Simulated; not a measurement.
```yaml
atoms:
  - { symbol: O, position_ang: [-1.9275, 0.8296, -1.1240] }
  - { symbol: Ga, position_ang: [-0.5927, 0.0145, -0.3183] }
  - { symbol: C, position_ang: [1.0615, -0.3172, 0.6031] }
  - { symbol: S, position_ang: [0.1068, -1.9394, 0.2767] }
  - { symbol: H, position_ang: [-1.8168, 1.7825, -1.1727] }
  - { symbol: H, position_ang: [2.0085, -0.2751, 0.0739] }
  - { symbol: H, position_ang: [1.1602, -0.0951, 1.6612] }
```

Geometry: PBE0-D4/def2-TZVP.

Level of theory: RKS PBE0-D4/def2-TZVPP.

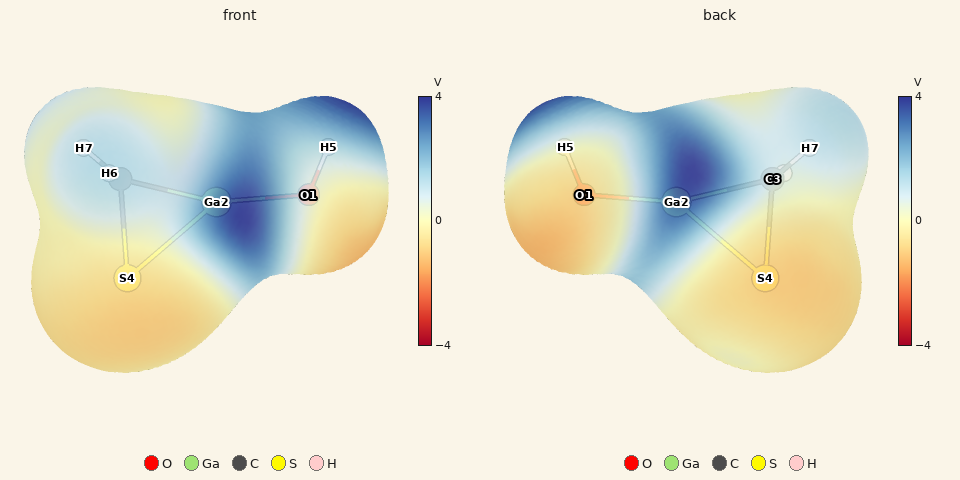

CH$_{3}$GaOS (SMILES [OH][Ga]1[CH2][S]1). The molecular electrostatic potential painted on the density surface at 0.004 e/bohr³, seen from the front and from behind; the colour scale runs from red (negative) to blue (positive).

Question: Describe the electrostatic potential map.

Answer: The most negative region (about −1.4 V) lies over O1, the most positive (about +3.9 V) over Ga2. O1 is a likely acceptor of a hydrogen bond.

Timing: the PBE0-D4/def2-TZVPP single point behind this (7 atoms in its input) needed 4.6 s of wall time on 2 threads of AMD EPYC 7R13. Command: `dft run in.yaml --threads 2 --pin off --events-out ev --progress --plain --max-ram 32768MiB --backend cpu`. The host was shared, and the program was a development build.
